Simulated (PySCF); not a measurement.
# C$_{5}$H$_{7}$Si (charge +1): geometry relaxation

- system: C$_{5}$H$_{7}$Si, charge +1
- method: PBE0-D3(BJ)/def2-SVP geometry optimisation, gas phase (PySCF 2.14.0)

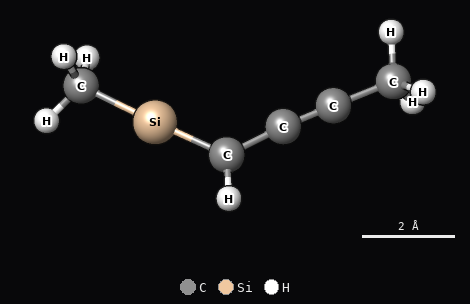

Fig. 1: The input geometry (ball-and-stick view, seen at a tilt).

Key numbers

```tsv
quantity	value
outcome	converged
total energy	−483.246653 hartree
point group	C1
hardware	1 CPU thread, shared host
wall time	1.8 min
peak memory	0.57 GiB
```

Input
```
{"job": {"xc": "PBE0", "basis": "def2-SVP", "d3": "d3bj", "grid": 1, "kind": "geom"}, "charge": 1, "multiplicity": 1}
C      3.926588    -0.690661     0.148531
C      2.550782    -0.447682     0.478002
C      1.395446    -0.253940     0.768691
Si    -1.043024     1.109683     0.514013
C      0.049125    -0.111180     1.163640
C     -2.150175     2.394345    -0.260177
H      4.368428     0.197770    -0.300865
H      3.999202    -1.518297    -0.556910
H      4.481827    -0.948450     1.049446
H     -0.294188    -0.780760     1.950180
H     -1.846261     2.590452    -1.294108
H     -2.107132     3.338336     0.295853
H     -3.189306     2.049693    -0.273210
```

The first line tells a small driver script what to run in PySCF; the rest is the geometry in Å.

Launched with:
```bash
OMP_NUM_THREADS=1 python <driver script> task.json out
```

Output
```
step   0  E = -483.22176296  max force = 0.038435
step   1  E = -483.22664970  max force = 0.007352
step   2  E = -483.22746942  max force = 0.005112
step   3  E = -483.22929654  max force = 0.015255
step   4  E = -483.23163572  max force = 0.024558
step   5  E = -483.23438909  max force = 0.021437
step   6  E = -483.23747801  max force = 0.013223
step   7  E = -483.23995284  max force = 0.009623
step   8  E = -483.24216043  max force = 0.019125
step   9  E = -483.24445640  max force = 0.006992
step  10  E = -483.24589464  max force = 0.005052
step  11  E = -483.24641997  max force = 0.004525
step  12  E = -483.24655830  max force = 0.001982
step  13  E = -483.24660971  max force = 0.000939
step  14  E = -483.24664388  max force = 0.000572
step  15  E = -483.24665315  max force = 0.000406
optimisation converged
```

Trajectory as extended XYZ (Å, eV, eV/Å), 16 frames, from step=0 to step=15
```
13
Properties=species:S:1:pos:R:3:forces:R:3 step=0 energy=-13149.13393
C     3.9266   -0.6907    0.1485   -0.2380   0.0666   0.0482
C     2.5508   -0.4477    0.4780    1.0431  -0.1346  -0.2776
C     1.3955   -0.2539    0.7687   -1.9764   0.4443   0.3303
Si   -1.0430    1.1097    0.5140    0.6798  -0.7042   0.4095
C     0.0491   -0.1112    1.1636    0.0140   0.9862  -0.9101
C    -2.1502    2.3944   -0.2602    0.2796  -0.0079   0.3577
H     4.3684    0.1978   -0.3009    0.2438   0.2795  -0.1768
H     3.9992   -1.5183   -0.5569    0.1132  -0.3020  -0.2681
H     4.4818   -0.9485    1.0494    0.2839  -0.1088   0.2936
H    -0.2942   -0.7808    1.9502   -0.5290  -0.1007   0.2923
H    -1.8463    2.5905   -1.2941    0.1917  -0.1689  -0.3141
H    -2.1071    3.3383    0.2959    0.1271   0.0759   0.2134
H    -3.1893    2.0497   -0.2732   -0.2328  -0.3254   0.0016
13
Properties=species:S:1:pos:R:3:forces:R:3 step=1 energy=-13149.26690
C     3.8659   -0.6697    0.1266    0.0346  -0.0158   0.0317
C     2.4893   -0.4472    0.4944    0.0072   0.0413  -0.0492
C     1.3229   -0.2736    0.8105   -0.0550   0.0086   0.0126
Si   -0.9966    1.1441    0.5939    0.2797  -0.0934   0.3352
C    -0.0119   -0.1376    1.2026   -0.3780   0.1808  -0.1964
C    -2.0390    2.3976   -0.2672    0.0416  -0.1030  -0.0631
H     4.3098    0.2402   -0.3057    0.0054  -0.0010  -0.0069
H     3.9426   -1.4794   -0.6165    0.0054   0.0025  -0.0113
H     4.4555   -0.9589    1.0106    0.0189   0.0009  -0.0114
H    -0.4430   -0.7850    1.9863   -0.0049   0.0916  -0.0783
H    -1.6713    2.5164   -1.3030   -0.0082  -0.0566   0.0146
H    -2.0064    3.3621    0.2610    0.0295  -0.0218   0.0391
H    -3.0770    2.0212   -0.3101    0.0239  -0.0341  -0.0166
13
Properties=species:S:1:pos:R:3:forces:R:3 step=2 energy=-13149.28921
C     3.8249   -0.6320    0.1068   -0.0047  -0.0221   0.0117
C     2.4494   -0.4356    0.4990    0.0246   0.0431  -0.0365
C     1.2848   -0.2847    0.8359    0.0766  -0.0474   0.0286
Si   -0.9747    1.1361    0.6434    0.0072   0.2629   0.2498
C    -0.0472   -0.1661    1.2444   -0.1822  -0.1475  -0.1082
C    -1.9716    2.3751   -0.2722    0.0284  -0.0859  -0.1185
H     4.2497    0.2926   -0.3136    0.0004   0.0037  -0.0020
H     3.9013   -1.4236   -0.6559    0.0015   0.0064  -0.0074
H     4.4351   -0.9317    0.9732   -0.0009   0.0075  -0.0008
H    -0.4900   -0.8102    2.0199    0.0625  -0.0034   0.0019
H    -1.5720    2.4566   -1.2989   -0.0159   0.0007  -0.0082
H    -1.9389    3.3495    0.2376    0.0022  -0.0117  -0.0037
H    -3.0101    2.0042   -0.3363    0.0003  -0.0064  -0.0068
13
Properties=species:S:1:pos:R:3:forces:R:3 step=3 energy=-13149.33892
C     3.7025   -0.5228    0.0496   -0.0791  -0.0306  -0.0152
C     2.3383   -0.4060    0.5139    0.1732   0.0328  -0.0647
C     1.1842   -0.3244    0.9108   -0.0288  -0.0520   0.1180
Si   -0.9216    1.1272    0.7959   -0.2120   0.7844   0.2057
C    -0.1420   -0.2569    1.3637    0.0841  -0.6741  -0.0533
C    -1.7789    2.3131   -0.2906   -0.0162  -0.0775  -0.2560
H     4.0715    0.4435   -0.3284   -0.0073   0.0102   0.0090
H     3.7734   -1.2576   -0.7689   -0.0067   0.0090   0.0003
H     4.3677   -0.8510    0.8635   -0.0229   0.0115   0.0239
H    -0.5937   -0.9056    2.1222    0.1810  -0.1451   0.1155
H    -1.2928    2.2886   -1.2816   -0.0022   0.0773  -0.0314
H    -1.7496    3.3203    0.1494   -0.0273   0.0116  -0.0663
H    -2.8183    1.9618   -0.4162   -0.0355   0.0423   0.0144
13
Properties=species:S:1:pos:R:3:forces:R:3 step=4 energy=-13149.40258
C     3.5200   -0.3728   -0.0230   -0.1584  -0.0272  -0.0275
C     2.1832   -0.3515    0.5311    0.3799   0.0102  -0.1328
C     1.0511   -0.3565    1.0006   -0.2667  -0.0542   0.2294
Si   -0.8475    1.1205    0.9833   -0.2220   1.2628   0.0774
C    -0.2654   -0.3574    1.5012    0.2207  -1.1579   0.0678
C    -1.5028    2.2094   -0.3085   -0.1028   0.0223  -0.3477
H     3.8262    0.6371   -0.3401   -0.0121   0.0112   0.0225
H     3.5680   -1.0326   -0.9049   -0.0175   0.0110   0.0079
H     4.2508   -0.7340    0.7170   -0.0375   0.0090   0.0569
H    -0.7234   -1.0186    2.2363    0.2782  -0.3352   0.2059
H    -0.9130    2.0506   -1.2273    0.0363   0.1117  -0.0271
H    -1.4693    3.2533    0.0322   -0.0422   0.0406  -0.1535
H    -2.5372    1.8827   -0.5146   -0.0559   0.0957   0.0209
13
Properties=species:S:1:pos:R:3:forces:R:3 step=5 energy=-13149.47750
C     3.3020   -0.2102   -0.1003   -0.1654   0.0215   0.0263
C     2.0157   -0.2693    0.5587    0.3560  -0.0731  -0.1459
C     0.9171   -0.3584    1.1050   -0.3664  -0.1811   0.2917
Si   -0.7646    1.1287    1.1648   -0.0437   1.1024   0.0834
C    -0.3937   -0.4415    1.6307    0.2424  -0.8608  -0.0253
C    -1.1906    2.0742   -0.3236   -0.2118   0.1815  -0.3888
H     3.5644    0.8323   -0.3447   -0.0107   0.0006   0.0156
H     3.2941   -0.7898   -1.0382   -0.0332   0.0215   0.0097
H     4.0949   -0.6121    0.5493   -0.0249  -0.0008   0.0710
H    -0.8451   -1.1341    2.3343    0.2704  -0.4404   0.2300
H    -0.4894    1.7981   -1.1283    0.0302   0.0609   0.0153
H    -1.1570    3.1482   -0.1014   -0.0153   0.0695  -0.1799
H    -2.2070    1.7640   -0.6229   -0.0275   0.0984  -0.0032
13
Properties=species:S:1:pos:R:3:forces:R:3 step=6 energy=-13149.56155
C     3.3322   -0.2541   -0.1023    0.0791   0.1298   0.2417
C     2.0784   -0.2553    0.6055   -0.3378  -0.1162   0.0711
C     0.9828   -0.3189    1.1735   -0.4576  -0.1349  -0.0340
Si   -0.7804    1.2382    1.2246    0.0408   0.1052   0.3487
C    -0.3568   -0.4021    1.6322    0.6799   0.2790  -0.6748
C    -1.2682    2.0856   -0.3442   -0.1187   0.0780  -0.0478
H     3.6573    0.7784   -0.3142   -0.0221  -0.0290  -0.0493
H     3.2564   -0.8068   -1.0529   -0.0451   0.0216  -0.0037
H     4.1108   -0.7245    0.5187    0.0364  -0.0419  -0.0146
H    -0.7587   -1.1741    2.2885    0.0572  -0.1241   0.2323
H    -0.5007    1.9036   -1.1137   -0.0600  -0.1454  -0.0463
H    -1.3599    3.1653   -0.1754    0.0542   0.0911   0.0643
H    -2.2524    1.6950   -0.6570    0.0938  -0.1133  -0.0876
13
Properties=species:S:1:pos:R:3:forces:R:3 step=7 energy=-13149.62890
C     3.3071   -0.2425   -0.0974    0.1364   0.1035   0.2543
C     2.0446   -0.2470    0.5877   -0.2446  -0.0776   0.0718
C     0.9455   -0.3056    1.1490   -0.1157  -0.1676  -0.2079
Si   -0.7562    1.3309    1.3160   -0.1680   0.2459   0.1805
C    -0.3834   -0.3678    1.5903    0.4948   0.0625  -0.2022
C    -1.2326    2.0654   -0.3283   -0.0927   0.0353   0.0714
H     3.6569    0.7893   -0.2669   -0.0287  -0.0115  -0.0592
H     3.2218   -0.7514   -1.0712   -0.0093  -0.0013  -0.0318
H     4.0684   -0.7600    0.5097   -0.0027  -0.0386  -0.0532
H    -0.7460   -1.1718    2.2416   -0.0597   0.0279   0.0518
H    -0.4491    1.8124   -1.0597   -0.0134  -0.0845  -0.0606
H    -1.3403    3.1571   -0.2568    0.0648  -0.0318   0.0470
H    -2.1961    1.6213   -0.6305    0.0388  -0.0623  -0.0621
13
Properties=species:S:1:pos:R:3:forces:R:3 step=8 energy=-13149.68897
C     3.4860   -0.4193    0.0031    0.1292  -0.0406   0.1369
C     2.1456   -0.3050    0.4884    0.3028   0.0536   0.0800
C     1.0039   -0.2236    0.9427    0.5137   0.0336  -0.6428
Si   -0.7720    1.6680    1.4274   -0.4233   0.1522  -0.3092
C    -0.2892   -0.0839    1.3340   -0.0982  -0.4871   0.9834
C    -1.4857    2.1273   -0.2608    0.1000  -0.0495   0.3458
H     3.9780    0.5640   -0.0589   -0.0278   0.0212  -0.0463
H     3.4538   -0.8450   -1.0140    0.0623  -0.0580  -0.0873
H     4.0860   -1.0912    0.6423   -0.0659  -0.0007  -0.1039
H    -0.6218   -0.9510    1.9458   -0.4730   0.3561  -0.2123
H    -0.7360    1.8082   -1.0047    0.0337   0.1503  -0.0921
H    -1.7402    3.1965   -0.3449    0.0850  -0.2027  -0.0235
H    -2.3677    1.4851   -0.4170   -0.1386   0.0718  -0.0287
13
Properties=species:S:1:pos:R:3:forces:R:3 step=9 energy=-13149.75144
C     3.5677   -0.4659    0.0218    0.0306  -0.0808  -0.0034
C     2.2149   -0.3484    0.4809    0.2975   0.0605   0.0825
C     1.0684   -0.2614    0.9179    0.2044   0.0038  -0.1616
Si   -0.8107    1.5822    1.3172   -0.1915   0.3023   0.0774
C    -0.2197   -0.1185    1.3553   -0.2804  -0.3595   0.0822
C    -1.5981    2.1894   -0.2727    0.1069  -0.2165   0.1783
H     4.0408    0.5218   -0.0922   -0.0166   0.0190  -0.0149
H     3.5629   -0.9485   -0.9712    0.0518  -0.0290  -0.0502
H     4.1707   -1.0920    0.7013   -0.0541   0.0164  -0.0469
H    -0.6072   -0.9433    1.9886   -0.1347   0.3092  -0.0921
H    -0.9149    1.9312   -1.1007    0.0131   0.0758  -0.0289
H    -1.8070    3.2695   -0.2359    0.0478  -0.1291  -0.0129
H    -2.5269    1.6140   -0.4270   -0.0748   0.0279  -0.0096
13
Properties=species:S:1:pos:R:3:forces:R:3 step=10 energy=-13149.79058
C     3.6154   -0.5196    0.0381    0.0104  -0.0013  -0.0475
C     2.2652   -0.3348    0.4813   -0.0581   0.0180   0.1211
C     1.1095   -0.2038    0.8933   -0.0941  -0.0147  -0.0099
Si   -0.8216    1.6805    1.3478   -0.0988   0.0476   0.0186
C    -0.1902   -0.0248    1.3101    0.2598  -0.0815  -0.1219
C    -1.6584    2.1743   -0.2527    0.0455  -0.0883   0.0587
H     4.1452    0.4427   -0.0383    0.0095   0.0047  -0.0053
H     3.6040   -0.9698   -0.9722    0.0007  -0.0086   0.0099
H     4.1646   -1.2036    0.7044   -0.0056  -0.0060  -0.0119
H    -0.6351   -0.8522    1.8935   -0.0632   0.1143  -0.0159
H    -0.9670    1.9569   -1.0860   -0.0080  -0.0064  -0.0005
H    -1.9325    3.2365   -0.2457   -0.0122   0.0130   0.0060
H    -2.5584    1.5478   -0.3901    0.0141   0.0093  -0.0014
13
Properties=species:S:1:pos:R:3:forces:R:3 step=11 energy=-13149.80488
C     3.7201   -0.6437    0.0957   -0.0158   0.0247  -0.0743
C     2.3731   -0.3343    0.4726    0.0730  -0.0493   0.0233
C     1.2107   -0.1055    0.8156    0.0096   0.0800   0.0043
Si   -0.8385    1.8347    1.3369    0.0936  -0.2327  -0.0245
C    -0.0777    0.1623    1.1789   -0.1238   0.1481  -0.0118
C    -1.8256    2.1880   -0.2139    0.0981  -0.0156  -0.0825
H     4.3505    0.2589    0.0784    0.0165  -0.0040   0.0130
H     3.7132   -1.0539   -0.9328   -0.0194   0.0007   0.0188
H     4.1551   -1.4119    0.7534    0.0159  -0.0008   0.0105
H    -0.5952   -0.6696    1.6931   -0.0758   0.0243   0.0402
H    -1.1723    2.0285   -1.0907   -0.0265   0.0067   0.0187
H    -2.2161    3.2134   -0.2132   -0.0481   0.0046   0.0327
H    -2.6566    1.4633   -0.2908    0.0025   0.0132   0.0316
13
Properties=species:S:1:pos:R:3:forces:R:3 step=12 energy=-13149.80864
C     3.7017   -0.6171    0.0817    0.0022   0.0302  -0.0195
C     2.3559   -0.3347    0.4843   -0.0271  -0.0195   0.0211
C     1.1924   -0.1266    0.8388   -0.0085   0.0074   0.0224
Si   -0.8332    1.7966    1.3369    0.0238  -0.1019  -0.0034
C    -0.1027    0.1203    1.2063    0.0216   0.0936  -0.0445
C    -1.7902    2.1842   -0.2226    0.0500   0.0262  -0.0453
H     4.3133    0.2982    0.0484    0.0036  -0.0060   0.0026
H     3.6834   -1.0357   -0.9426   -0.0136  -0.0053   0.0063
H     4.1672   -1.3684    0.7385    0.0104  -0.0055  -0.0014
H    -0.6196   -0.7028    1.7342   -0.0223  -0.0021   0.0192
H    -1.1310    2.0191   -1.0928   -0.0069  -0.0100   0.0004
H    -2.1599    3.2177   -0.2167   -0.0329  -0.0045   0.0248
H    -2.6365    1.4794   -0.3110   -0.0002  -0.0027   0.0174
13
Properties=species:S:1:pos:R:3:forces:R:3 step=13 energy=-13149.81004
C     3.7097   -0.6226    0.0837    0.0095   0.0174   0.0097
C     2.3663   -0.3376    0.4929   -0.0362  -0.0129   0.0033
C     1.2022   -0.1252    0.8425    0.0144  -0.0043   0.0170
Si   -0.8334    1.7906    1.3264    0.0016  -0.0354   0.0013
C    -0.0955    0.1229    1.1986    0.0049   0.0483  -0.0304
C    -1.8015    2.1891   -0.2229    0.0420   0.0233  -0.0315
H     4.3235    0.2909    0.0452   -0.0019  -0.0017  -0.0042
H     3.6822   -1.0444   -0.9388   -0.0050  -0.0043  -0.0006
H     4.1790   -1.3727    0.7395    0.0032  -0.0034  -0.0062
H    -0.6183   -0.6961    1.7285   -0.0039  -0.0026   0.0083
H    -1.1504    2.0337   -1.1007   -0.0038  -0.0094  -0.0012
H    -2.1772    3.2205   -0.2039   -0.0237  -0.0096   0.0213
H    -2.6456    1.4812   -0.3075   -0.0011  -0.0053   0.0132
13
Properties=species:S:1:pos:R:3:forces:R:3 step=14 energy=-13149.81097
C     3.7221   -0.6349    0.0888    0.0084   0.0039   0.0211
C     2.3815   -0.3407    0.5006   -0.0200  -0.0088  -0.0136
C     1.2175   -0.1167    0.8423    0.0134  -0.0026   0.0085
Si   -0.8335    1.7969    1.3169   -0.0067   0.0080   0.0029
C    -0.0823    0.1393    1.1826   -0.0070   0.0023   0.0006
C    -1.8203    2.1934   -0.2204    0.0294   0.0157  -0.0201
H     4.3433    0.2736    0.0489   -0.0044   0.0016  -0.0069
H     3.6857   -1.0560   -0.9337    0.0032  -0.0017  -0.0041
H     4.1889   -1.3897    0.7411   -0.0027  -0.0005  -0.0045
H    -0.6147   -0.6772    1.7087    0.0074  -0.0009  -0.0023
H    -1.1793    2.0514   -1.1075   -0.0036  -0.0032  -0.0021
H    -2.2132    3.2181   -0.1888   -0.0150  -0.0101   0.0132
H    -2.6547    1.4726   -0.2959   -0.0023  -0.0037   0.0074
13
Properties=species:S:1:pos:R:3:forces:R:3 step=15 energy=-13149.81122
C     3.7264   -0.6398    0.0904    0.0026  -0.0014   0.0107
C     2.3861   -0.3422    0.5008   -0.0033  -0.0064  -0.0126
C     1.2228   -0.1130    0.8408    0.0069   0.0029   0.0025
Si   -0.8333    1.8015    1.3148   -0.0033   0.0127   0.0021
C    -0.0771    0.1469    1.1768   -0.0104  -0.0108   0.0087
C    -1.8271    2.1948   -0.2188    0.0209   0.0075  -0.0127
H     4.3496    0.2672    0.0500   -0.0026   0.0018  -0.0042
H     3.6890   -1.0609   -0.9323    0.0039  -0.0003  -0.0022
H     4.1911   -1.3963    0.7421   -0.0022   0.0010  -0.0006
H    -0.6117   -0.6697    1.7008    0.0039   0.0015  -0.0027
H    -1.1901    2.0585   -1.1096   -0.0035  -0.0005  -0.0011
H    -2.2288    3.2158   -0.1825   -0.0115  -0.0067   0.0084
H    -2.6562    1.4673   -0.2900   -0.0013  -0.0012   0.0037
```

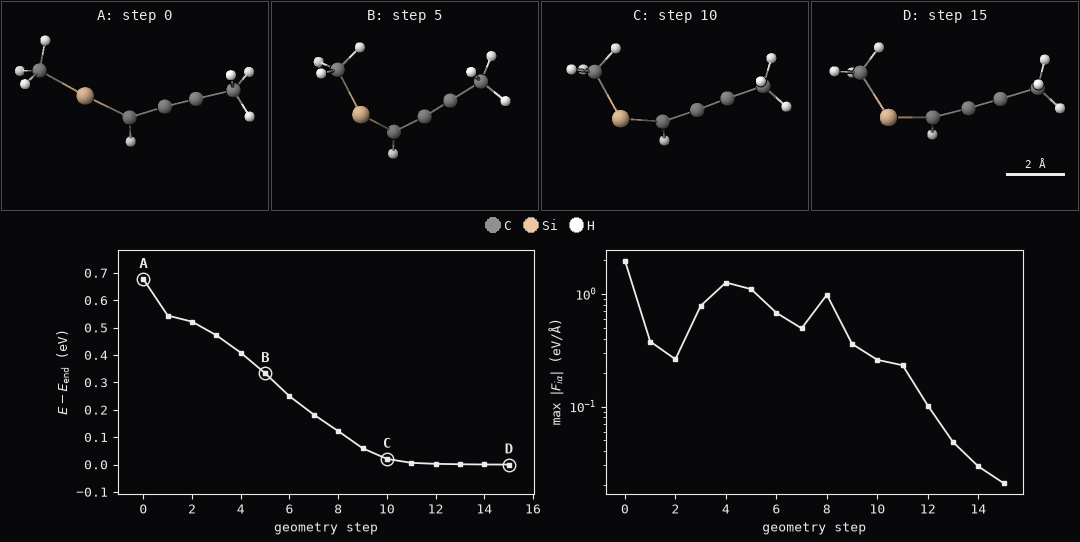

Fig. 2: Frames of the relaxation (ball-and-stick view, seen at an oblique angle) above the curves, on which the letters mark them (steps are counted from 0).

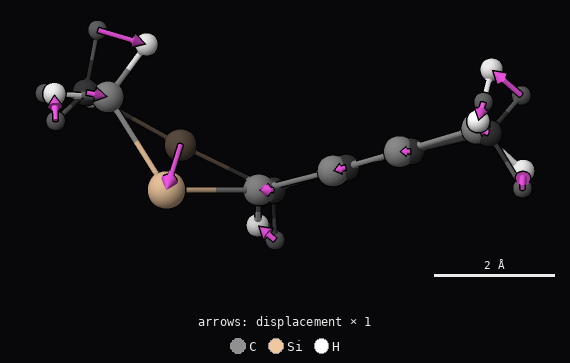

Fig. 3: Start (faint) and end (solid) with the displacements as pink arrows, at true length (ball-and-stick view, seen at an oblique angle). The two geometries are laid on each other by the best rigid fit. Over 15 geometry steps the energy falls by 0.677 eV. The largest force component goes from 2 to 0.021 eV/Å. Si4 moves most after the best rigid fit: 1.08 Å. Largest moves by element: Si 1.08 Å, H 0.86 Å, C 0.38 Å. Among the contacts that change: Si4–C5 1.762 → 1.824 Å, C3–C5 1.410 → 1.368 Å, C2–C3 1.207 → 1.233 Å, C1–H8 1.090 → 1.107 Å. Among the angles that change: C5–Si4–C6 176.9° → 110.4°, Si4–C5–H10 119.8° → 115.6°, H11–C6–H12 108.3° → 110.6°. (Atoms are counted from 1 in the order of the input.)

Hardware: one thread of Intel Xeon Platinum 8259CL. The machine was shared with other jobs.
